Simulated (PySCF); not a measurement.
NMR shielding calculation, with input and output: C₅H₈

The run: NMR shielding calculation of C₅H₈. Method and program: GIAO WP04/pcSseg-1 NMR shielding, non-relativistic, IEF-PCM chloroform (PySCF 2.14.0).

The geometry comes from this level: PBE0-D3(BJ)/def2-SVP. Figures and captions count atoms from 1; the log counts them from 0 in places.

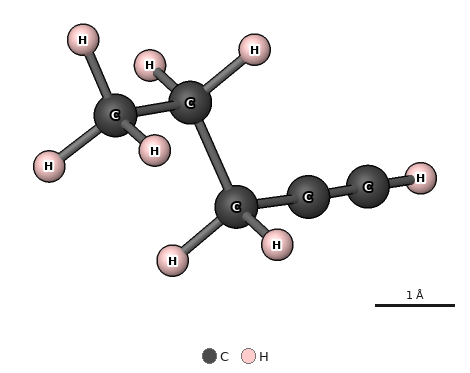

The structure (ball-and-stick view, seen at a tilt). Bond lengths as drawn: C–C 1.21 to 1.53 Å and C–H 1.07 to 1.10 Å.

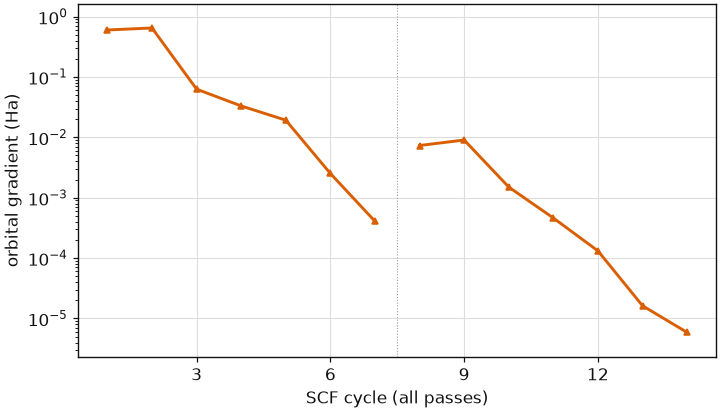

Convergence of the self-consistent field: orbital gradient against the SCF cycle. The dotted line marks the change from a coarse to the final integration grid. The first 7 cycles use a coarse grid, the final grid takes over at cycle 8, and the field converges after 14 cycles in all.

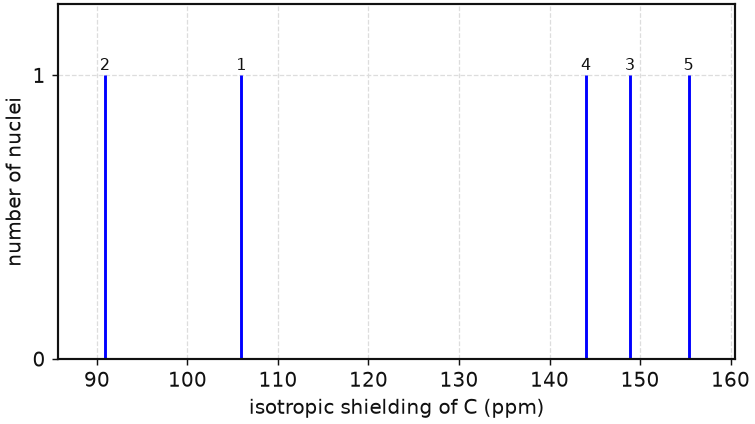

Isotropic shieldings of the carbon nuclei in this fixed geometry, labelled by atom number; shielding grows to the right, so chemical shift grows to the left. The least shielded is C2 (90.9 ppm), the most shielded C5 (155.4 ppm).

The input and output of the run follow.

### Input file
```
{"job": {"xc": "WP04", "basis": "pcSseg-1", "solvent": "chloroform", "kind": "nmr", "pop": false}, "charge": 0, "multiplicity": 1}
C      2.969299     0.562366    -0.337355
C      1.883887     0.178985     0.039044
C      0.564615    -0.267599     0.466523
C     -0.570301     0.211025    -0.443097
C     -1.932213    -0.270558     0.027259
H      3.935772     0.897911    -0.663603
H      0.384322     0.081288     1.498730
H      0.558517    -1.370803     0.517248
H     -0.374857    -0.139069    -1.469744
H     -0.549277     1.312092    -0.488471
H     -2.733905     0.083384    -0.637638
H     -2.157918     0.092461     1.042792
H     -1.982331    -1.370997     0.052070
```

The first line tells a small driver script what to run in PySCF; the rest is the geometry in Å.

Command:
```bash
OMP_NUM_THREADS=1 python <driver script> task.json out
```

### Log
```
coarse grid: 10392 points
cycle   1  E = -200.2067605858  dE =  2.774e-01  |g| = 5.991e-01  |ddm| = 3.375e+00
cycle   2  E = -200.1903988524  dE =  1.636e-02  |g| = 6.464e-01  |ddm| = 1.192e+00
cycle   3  E = -200.3036908900  dE = -1.133e-01  |g| = 6.269e-02  |ddm| = 6.037e-01
cycle   4  E = -200.3044037402  dE = -7.129e-04  |g| = 3.307e-02  |ddm| = 7.077e-02
cycle   5  E = -200.3045925943  dE = -1.889e-04  |g| = 1.921e-02  |ddm| = 3.330e-02
cycle   6  E = -200.3046831236  dE = -9.053e-05  |g| = 2.518e-03  |ddm| = 1.323e-02
cycle   7  E = -200.3046846770  dE = -1.553e-06  |g| = 4.074e-04  |ddm| = 2.135e-03
final grid: 99016 points
cycle   8  E = -200.3532458392  dE = -4.173e-05  |g| = 7.318e-03  |ddm| = 4.013e-02
cycle   9  E = -200.3532387063  dE =  7.133e-06  |g| = 9.020e-03  |ddm| = 1.293e-02
cycle  10  E = -200.3532595169  dE = -2.081e-05  |g| = 1.502e-03  |ddm| = 7.190e-03
cycle  11  E = -200.3532600380  dE = -5.211e-07  |g| = 4.609e-04  |ddm| = 1.259e-03
cycle  12  E = -200.3532600865  dE = -4.853e-08  |g| = 1.317e-04  |ddm| = 3.900e-04
cycle  13  E = -200.3532600909  dE = -4.438e-09  |g| = 1.625e-05  |ddm| = 1.170e-04
cycle  14  E = -200.3532600910  dE = -5.122e-11  |g| = 5.879e-06  |ddm| = 1.490e-05
converged SCF energy = -200.3532600910

GIAO shielding tensors (ppm)
atom      isotropic    diamagn.    paramagn.     s11        s22        s33       span
  0 C      105.942     257.060    -151.118     31.247     31.364    255.216    223.969
  1 C       90.870     257.711    -166.841    -14.525     -8.567    295.701    310.226
  2 C      148.879     253.188    -104.309    131.517    147.154    167.967     36.450
  3 C      144.031     248.885    -104.854    130.198    143.270    158.625     28.426
  4 C      155.361     246.531     -91.171    145.053    148.592    172.437     27.384
  5 H       29.674      33.668      -3.994     24.710     24.726     39.586     14.876
  6 H       29.505      29.709      -0.204     24.629     29.785     34.102      9.473
  7 H       29.505      29.634      -0.129     24.627     29.789     34.099      9.472
  8 H       30.126      31.445      -1.319     25.900     30.038     34.438      8.537
  9 H       30.125      31.497      -1.372     25.900     30.037     34.438      8.538
 10 H       30.426      27.741       2.685     26.433     27.841     37.004     10.570
 11 H       30.699      29.392       1.307     26.926     29.020     36.152      9.225
 12 H       30.698      29.344       1.354     26.925     29.018     36.152      9.226
```

### Summary

- outcome: converged
- total energy: −200.353260 hartree
- HOMO: −8.79 eV
- LUMO: −0.86 eV
- dipole moment: 1.02 D
- isotropic shielding, C: 90.9 to 155.4 ppm
- isotropic shielding, H: 29.5 to 30.7 ppm
- hardware: 1 CPU thread, shared host
- wall time: 7.8 s
- peak memory: 0.72 GiB

Hardware: one thread of Arm Neoverse V1. The machine was shared with other jobs.
